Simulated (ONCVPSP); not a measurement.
**Pseudopotential generation for Cl**

- system: chlorine (Cl, Z = 17), core [Ne], reference valence 3s2 3p5, valence charge 7.
- method: ONCV potential, PBE, scalar-relativistic, made with ONCVPSP 4.0.1

Input:
```
# ATOM AND REFERENCE CONFIGURATION
# atsym  z   nc   nv     iexc    psfile
  Cl 17.00    3    2        4      upf
#
#   n    l    f
    1    0    2.00
    2    0    2.00
    2    1    6.00
    3    0    2.00
    3    1    5.00
#
# PSEUDOPOTENTIAL AND OPTIMIZATION
# lmax
    2
#
#   l,   rc,      ep,       ncon, nbas, qcut
    0    1.00    0.00    3    6    6.40
    1    1.05    0.00    3    6    8.10
    2    0.85    0.11    4    8   11.60
#
# LOCAL POTENTIAL
# lloc, lpopt,  rc(5),   dvloc0
    4    5    0.60    0.00
#
# VANDERBILT-KLEINMAN-BYLANDER PROJECTORs
# l, nproj, debl
    0    2    0.20
    1    3    4.00
    2    2    0.60
#
# MODEL CORE CHARGE
# icmod, fcfact, rcfact
    3    2.00    1.70
#
# LOG DERIVATIVE ANALYSIS
# epsh1, epsh2, depsh
   -2.00    5.00    0.02
#
# OUTPUT GRID
# rlmax, drl
    6.00    0.01
#
# TEST CONFIGURATIONS
# ncnf
    4
# nvcnf
#   n    l    f
    2
    3    0    2.00
    3    1    4.00
#
    2
    3    0    2.00
    3    1    3.00
#
    2
    3    0    2.00
    3    1    2.00
#
    2
    3    0    2.00
    3    1    4.50
#
```

Hardware: 1 CPU thread, shared host.

Command:
```bash
oncvpsp.x < Cl.dat > Cl.out
```

The program's output (extracts):
```
ONCVPSP  (Optimized Norm-Conservinng Vanderbilt PSeudopotential)
scalar-relativistic version 4.0.1

#   n    l    f        energy (Ha)
    1    0    2.00    -1.0110868E+02
    2    0    2.00    -9.2864454E+00
    2    1    6.00    -7.0422518E+00
    3    0    2.00    -7.6041725E-01
    3    1    5.00    -3.1586689E-01

Reference configufation results
  iterations    23
  all-electron total energy (Ha)   -4.61433302D+02

Begin loop to  construct optimized pseudo wave functions
and semi-local pseudopoentials for all angular momenta

WARNING wellstate: negative energy specified for n= 4 l=  0
WARNING scattering state with energy  0.25000000
WARNING will be used for the first projector

   Wellstate for l =  0  n =  4
     eigenvalue =   0.2500
     asymptotic potential =   0.7500
     half-point radius =  5.1513

Calculating optimized projector #   1

 for l=   0

    Fraction of norm inside rc  0.162671
    Optimizing pswf for qcut=   6.38 a_B^-1,  ecut=  20.35 Ha
    Residual kinetic energy error=  1.97D-03 Ha

    Energy error per electron        Cutoff
         Ha          eV             Ha
         0.01000     0.27211       10.73
         0.00100     0.02721       46.30
         0.00010     0.00272      137.53

Calculating optimized projector #   2

 for l=   0

    Fraction of norm inside rc  0.035286
    Optimizing pswf for qcut=   6.38 a_B^-1,  ecut=  20.35 Ha
    Residual kinetic energy error=  5.72D-04 Ha

    Energy error per electron        Cutoff
         Ha          eV             Ha
         0.01000     0.27211        9.81
         0.00100     0.02721       16.75
         0.00010     0.00272      132.81
         0.00001     0.00027      166.63

   Wellstate for l =  1  n =  5
     eigenvalue =   3.6841
     asymptotic potential =   4.1841
     half-point radius =  2.7444

   Wellstate for l =  1  n =  6
     eigenvalue =   7.6841
     asymptotic potential =   8.1841
     half-point radius =  2.5304

Calculating optimized projector #   1

 for l=   1

    Fraction of norm inside rc  0.131654
    Optimizing pswf for qcut=   8.11 a_B^-1,  ecut=  32.87 Ha
    Residual kinetic energy error=  4.79D-04 Ha

    Energy error per electron        Cutoff
         Ha          eV             Ha
         0.01000     0.27211        5.37
         0.00100     0.02721       24.07
         0.00010     0.00272       99.98

Calculating optimized projector #   2

 for l=   1

    Fraction of norm inside rc  0.077010
    Optimizing pswf for qcut=   8.11 a_B^-1,  ecut=  32.87 Ha
    Residual kinetic energy error=  2.29D-02 Ha

    Energy error per electron        Cutoff
         Ha          eV             Ha
         0.01000     0.27211       50.08
         0.00100     0.02721      144.64

Calculating optimized projector #   3

 for l=   1

    Fraction of norm inside rc  0.054070
    Optimizing pswf for qcut=   8.11 a_B^-1,  ecut=  32.87 Ha
    Residual kinetic energy error=  2.42D-02 Ha

    Energy error per electron        Cutoff
         Ha          eV             Ha
         0.01000     0.27211      125.05
         0.00100     0.02721      244.83

   Wellstate for l =  2  n =  3
     eigenvalue =   0.1100
     asymptotic potential =   0.6100
     half-point radius = 15.4792

   Wellstate for l =  2  n =  4
     eigenvalue =   0.7100
     asymptotic potential =   1.2100
     half-point radius =  5.5123

Calculating optimized projector #   1

 for l=   2

    Fraction of norm inside rc  0.003000
    Optimizing pswf for qcut=  11.61 a_B^-1,  ecut=  67.44 Ha
    Residual kinetic energy error=  7.19D-06 Ha

    Energy error per electron        Cutoff
         Ha          eV             Ha
         0.01000     0.27211        8.24
         0.00100     0.02721       27.26
         0.00010     0.00272       47.86
         0.00001     0.00027       64.99

Calculating optimized projector #   2

 for l=   2

    Fraction of norm inside rc  0.033593
    Optimizing pswf for qcut=  11.61 a_B^-1,  ecut=  67.44 Ha
    Residual kinetic energy error=  8.95D-05 Ha

    Energy error per electron        Cutoff
         Ha          eV             Ha
         0.01000     0.27211       29.98
         0.00100     0.02721       50.43
         0.00010     0.00272       66.62
         0.00001     0.00027      129.81

Construct Vanderbilt / Kleinmman-Bylander projectors

B matrix Hermiticity error, ll=   0
   1   2    4.1966E-05

  Orthonormal projector coefficients -6.3448E+01  8.7290E+00

B matrix Hermiticity error, ll=   1
   1   2   -2.1475E-04
   1   3    4.2383E-04
   2   3    2.0788E-04

  Orthonormal projector coefficients -6.8818E+01  2.2448E+01  4.1340E+00

B matrix Hermiticity error, ll=   2
   1   2    1.9790E-06

  Orthonormal projector coefficients -1.2374E+02 -2.7942E+00

Model core correction analysis
  based on d2Exc/dn_idn_j

d2excae - all-electron derivatives

   -3.535949D-02   -2.919261D-02
   -2.919331D-02   -2.694469D-02

d2excps - pseudofunction derivatives with no core correction

   -3.709282D-02   -3.056881D-02
   -3.056986D-02   -2.787990D-02

rms 2nd derivative error    1.384547E-03

rmatch, rhocmatch    0.8296    2.9591

Teter function model core charge with specified parameters

d2excps - pseudofunction derivatives with core correction

   -3.304878D-02   -2.784651D-02
   -2.784703D-02   -2.608449D-02

rms 2nd derivative error    1.557546E-03

Pseudoatom total energy  -15.029967

Diagnostic tests using Vanderbilt-Kleinman-Bylander pseudopotentials
  1 or more projectors used as specified by nproj input data

   l    rcore       rmatch      e in        delta e   norm test  slope test

   0   1.0046099   1.0351120  -0.7604173  -0.0001195   0.9999518   1.0002935
   0   1.0046099   1.0351120   0.2500000  -0.0004231   1.0000730   1.0000730

   1   1.0538560   1.0858534  -0.3158669  -0.0000609   0.9998852   1.0002020
   1   1.0538560   1.0858534   3.6841331   0.0017150   1.0001990   1.0001990
   1   1.0538560   1.0858534   7.6841331   0.0004961   1.0009520   1.0009520

   2   0.8547753   0.8807281   0.1100000   0.0000694   1.0001489   1.0001489
   2   0.8547753   0.8807281   0.7100000   0.0000779   1.0001674   1.0001674

 Testing for bound ghosts
   n   l    E NL Schr. Eq   E Basis Diag.   E Cutoff

       0                      -19.048267    183.57  WARNING - GHOST(-)
   1   0       -0.760537       -0.698033    183.57

       1                       -5.146967    197.68  WARNING - GHOST(-)
   2   1       -0.315928       -0.215079    197.68

 Testing for highly-localized positive-energy ghosts
       l    <radius>/rc     E Basis Diag.   E Cutoff

       0        0.330722        3.532609    183.57  WARNING - GHOST(+)

       1        0.429178       96.116600    197.68  WARNING - GHOST(+)

       2        0.273054      205.303035    467.77  WARNING - GHOST(+)

Test configuration 0

   n   l     f        eae           eps        diff
   1   0  2.0000 -101.10868280
   2   0  2.0000   -9.28644538
   2   1  6.0000   -7.04225176
   3   0  2.0000   -0.76041725   -0.76053673   -1.19D-04
   3   1  5.0000   -0.31586689   -0.31592775   -6.09D-05

    Total energies and differences
      AE_ref= -4.61433302D+02  AE_tst= -4.61433302D+02  dif=  0.00D+00
      PS_ref= -1.50299671D+01  PS_tst= -1.50299671D+01  dif=  5.33D-14
      PSP excitation error= -5.33D-14

Test configuration 1

   n   l     f        eae           eps        diff
   1   0  2.0000 -101.58997250
   2   0  2.0000   -9.75782389
   2   1  6.0000   -7.51474620
   3   0  2.0000   -1.17943899   -1.17960126   -1.62D-04
   3   1  4.0000   -0.71388463   -0.71389023   -5.60D-06

    Total energies and differences
      AE_ref= -4.61433302D+02  AE_tst= -4.60923400D+02  dif=  5.10D-01
      PS_ref= -1.50299671D+01  PS_tst= -1.45199790D+01  dif=  5.10D-01
      PSP excitation error= -8.52D-05

Test configuration 2

   n   l     f        eae           eps        diff
   1   0  2.0000 -102.16287788
   2   0  2.0000  -10.31132582
   2   1  6.0000   -8.07035097
   3   0  2.0000   -1.65066312   -1.65088984   -2.27D-04
   3   1  3.0000   -1.16439521   -1.16425838    1.37D-04

    Total energies and differences
      AE_ref= -4.61433302D+02  AE_tst= -4.59988241D+02  dif=  1.45D+00
      PS_ref= -1.50299671D+01  PS_tst= -1.35848093D+01  dif=  1.45D+00
      PSP excitation error= -9.62D-05

Test configuration 3

   n   l     f        eae           eps        diff
   1   0  2.0000 -102.81896836
   2   0  2.0000  -10.93703232
   2   1  6.0000   -8.69929363
   3   0  2.0000   -2.16371979   -2.16417594   -4.56D-04
   3   1  2.0000   -1.65791535   -1.65766695    2.48D-04

    Total energies and differences
      AE_ref= -4.61433302D+02  AE_tst= -4.58580469D+02  dif=  2.85D+00
      PS_ref= -1.50299671D+01  PS_tst= -1.21771437D+01  dif=  2.85D+00
      PSP excitation error=  9.65D-06

Test configuration 4

   n   l     f        eae           eps        diff
   1   0  2.0000 -101.33708112
   2   0  2.0000   -9.51096942
   2   1  6.0000   -7.26722044
   3   0  2.0000   -0.96249087   -0.96263249   -1.42D-04
   3   1  4.5000   -0.50749013   -0.50753558   -4.55D-05

    Total energies and differences
      AE_ref= -4.61433302D+02  AE_tst= -4.61228144D+02  dif=  2.05D-01
      PS_ref= -1.50299671D+01  PS_tst= -1.48247631D+01  dif=  2.05D-01
      PSP excitation error= -4.61D-05
```

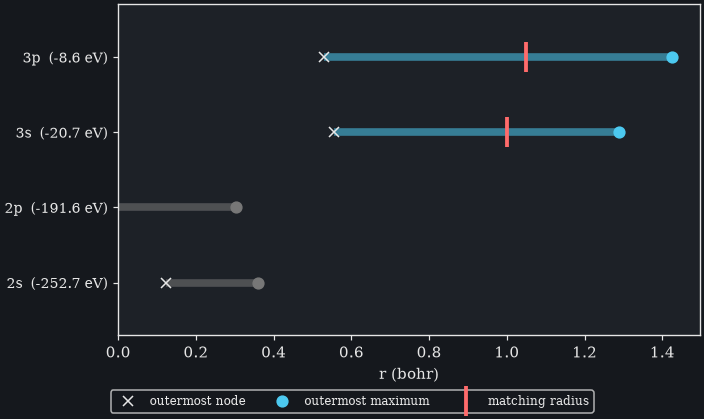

Figure 1. Outer shells of the all-electron reference atom: each bar runs from the outermost node (or the nucleus) to the outermost maximum of u(r); the tick is the radius chosen for the pseudo-wave. Shells without a tick have no pseudo-wave of their own. Levels, nodes and maxima are from ld1.x, scalar-relativistic.

- Radii against the shells: 3s: 1.00 bohr, between node and maximum; 3p: 1.05 bohr, between node and maximum.

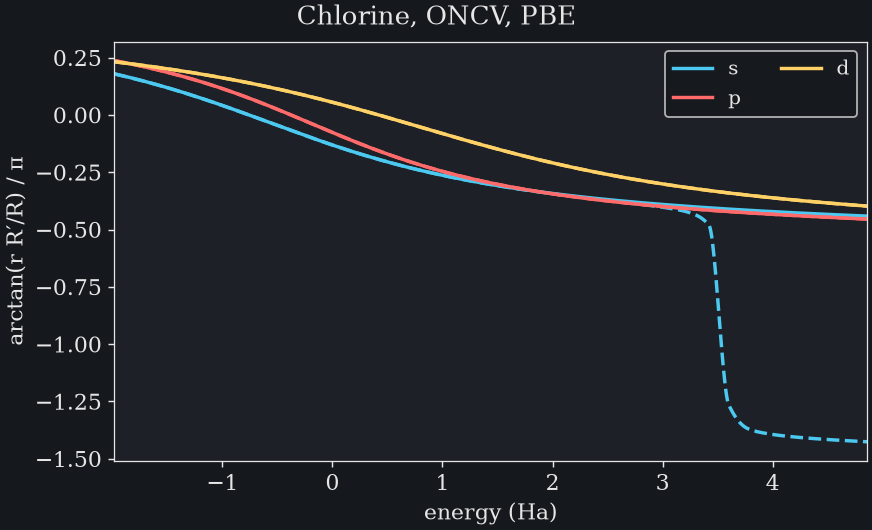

Figure 2. Unwrapped phase arctan(r R′/R) in units of π against energy, all-electron (solid) and pseudo (dashed); the pseudo phase is matched to the all-electron one at the reference energy. Here R(r) is the radial function. A near-vertical step is a level narrower than the spacing of the points behind the curves. Not drawn: f: not judged.

- Ghost states: Going away from the reference energies, the phases part by more than π/2 in: s at about 3.5 Ha (above its reference energy, pseudo phase lower, at the flagged ghost). Such a step is either a state that only one of the two atoms has or an ordinary level shifted in energy. The separate test gives: GHOST(-) flagged for s at -518.3 eV, p at -140.1 eV; GHOST(+) flagged for s at 96.1 eV (flags above 300 eV left out). The bound ghosts lie below the range of the plot.
- Range over which the phases agree within 0.05 rad: s: up to about 3.1 Ha; p: over the whole range drawn; d: over the whole range drawn.

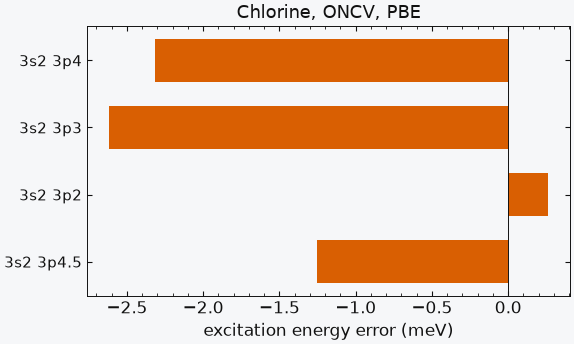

Figure 3. Errors, all-electron minus pseudo, of the energies of valence configurations relative to the unpolarised reference 3s2 3p5.

- Worst configuration: 3s2 3p3 (charge +2): the error is -2.6 meV on an all-electron energy of +39.32 eV relative to the reference, or 0.0067 %.
- Errors in meV: 3s2 3p4: -2.3; 3s2 3p3: -2.6; 3s2 3p2: +0.3; 3s2 3p4.5: -1.3. The potential isn't sound: its ghost test gives GHOST(-) flagged for s at -518.3 eV, p at -140.1 eV; GHOST(+) flagged for s at 96.1 eV (flags above 300 eV left out).

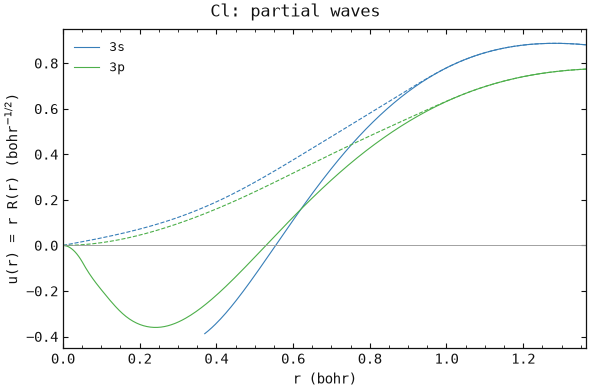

Figure 4. All-electron valence functions (solid) with their pseudo partners (dashed). The innermost oscillations of some all-electron curves aren't drawn. Reference configuration 3s2 3p5.

- Matching radii: 3s at 1.00 bohr; 3p at 1.05 bohr. The curves merge smoothly, so the plot gives these only roughly.
- Nodes of the pseudo-waves: 3s has no node; 3p has no node.
- Cutoffs needed: 46 Ha (loose) and 138 Ha (tight), as the cutoffs at which the residual kinetic energy of the hardest occupied pseudo-wave falls to 1 and 0.1 mHa per electron.

Key numbers:

- outcome: generated, with a ghost state
- cutoffs needed: 46 Ha and 138 Ha (the cutoffs at which the residual kinetic energy of the hardest occupied pseudo-wave falls to 1 and 0.1 mHa per electron)
- ghost test: GHOST(-) flagged for s at -518.3 eV, p at -140.1 eV; GHOST(+) flagged for s at 96.1 eV (flags above 300 eV left out)
- largest excitation error: -2.6 meV (all-electron minus pseudo) for 3s2 3p3, out of 4 test configurations
- rms error of d²Exc/dni dnj: 1.38 mHa without and 1.56 mHa with the model core
- range over which the phases arctan(r R′/R) at the test radius agree within 0.05 rad (a looser test near the poles than one of phase shifts): s: up to about 3.1 Ha; p: over the whole range computed; d: over the whole range computed; f: not judged, local potential alone
- wall time: 4.8 s

Remarks:

The potential has a bound ghost state, so it can't be used as it stands. Warnings of the program, in the generation or the tests: wellstate: negative energy specified for n= 4 l= 0.
